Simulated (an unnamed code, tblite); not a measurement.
**A small benchmark: dipole moment**

10 molecules with two or more fluorines; the dipole moment in D, computed less measured. Shapes, held fixed at every level: PBE0-D4/def2-TZVP. No vibrational averaging. Dipoles are compared by magnitude; molecules under 1 D, whose direction can flip, are left out. Programs: unnamed code, tblite 0.8.0. Measured values: NIST CCCBDB.

Levels: A = GFN2-xTB; B = r2SCAN-D4/def2-TZVPP; C = B3LYP-D4/def2-TZVPP; D = wB97M-V/def2-TZVPP.

| molecule | measured | A | B | C | D |
| --- | --- | --- | --- | --- | --- |
| SF2 (sulfur difluoride) | 1.05 | +0.34 | -0.12 | +0.07 | +0.10 |
| AsF3 (SMILES F[As](F)F) | 2.59 | -0.96 | -0.28 | -0.06 | -0.06 |
| CHBrF2 (bromodifluoromethane) | 1.50 | +1.04 | -0.14 | -0.13 | -0.13 |
| CHF3 (trifluoromethane) | 1.65 | +0.48 | -0.15 | -0.08 | -0.09 |
| SO2F2 (SMILES O=S(=O)(F)F) | 1.12 | -0.23 | +0.02 | +0.01 | +0.04 |
| C2F3N (cyanotrifluoromethane) | 1.33 | -1.16 | +0.16 | +0.07 | +0.07 |
| C2HF3 (trifluoroethylene) | 1.40 | +0.42 | -0.26 | -0.17 | -0.18 |
| C2H3ClF2 (1-chloro-1,1-difluoroethane) | 2.14 | +0.41 | +0.03 | +0.01 | +0.01 |
| C2H3F3 (1,1,1-trifluoroethane) | 2.32 | +0.72 | -0.09 | -0.03 | -0.04 |
| C2H4F2 (1,1-difluoroethane) | 2.27 | +0.61 | -0.13 | -0.07 | -0.08 |

(1) Sum up the errors.

Results:

(1) 
```tsv
level	kind	mean error	mean absolute error	worst case
GFN2-xTB	semi-empirical	+0.167	0.637	C2F3N
r2SCAN-D4/def2-TZVPP	meta-GGA	-0.096	0.138	AsF3
B3LYP-D4/def2-TZVPP	global hybrid	-0.038	0.070	C2HF3
wB97M-V/def2-TZVPP	range-separated hybrid	-0.036	0.080	C2HF3
```

On this set B3LYP-D4/def2-TZVPP has the smallest mean absolute error and GFN2-xTB the largest. r2SCAN-D4/def2-TZVPP is too low in 7 of 10. The tabulated values of C2F3N, C2HF3 are in doubt (older tables, estimates, or at odds with other calculations) and kept here. Over the 8 molecules whose values aren't doubted the mean absolute errors are A 0.599; B 0.120; C 0.058; D 0.069. The smallest two are near a tie. Relativity is left out for As, Br. The set is small.

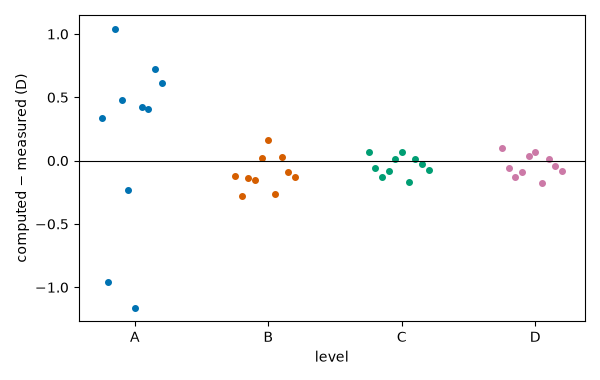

Errors of each level, one point a molecule.

Wall-clock times: B3LYP-D4/def2-TZVPP single point in the unnamed code (10 runs, 3 to 8 atoms), 0.55 to 3.1 s each on 2 to 4 threads; r2SCAN-D4/def2-TZVPP single point in the unnamed code (10 runs, 3 to 8 atoms), 0.85 to 4.2 s each on 2 to 4 threads; wB97M-V/def2-TZVPP single point in the unnamed code (10 runs, 3 to 8 atoms), 1.1 to 9 s each on 2 to 4 threads; PBE0-D4/def2-TZVP vibrational analysis in the unnamed code (10 runs, 3 to 8 atoms), 2.9 to 87 s each on 2 to 4 threads. They ran on various AMD EPYC, Arm Neoverse and Intel Xeon processors (where recorded). Each time covers all that its run computed. Some hosts were shared with other jobs. The unnamed code was a development build.
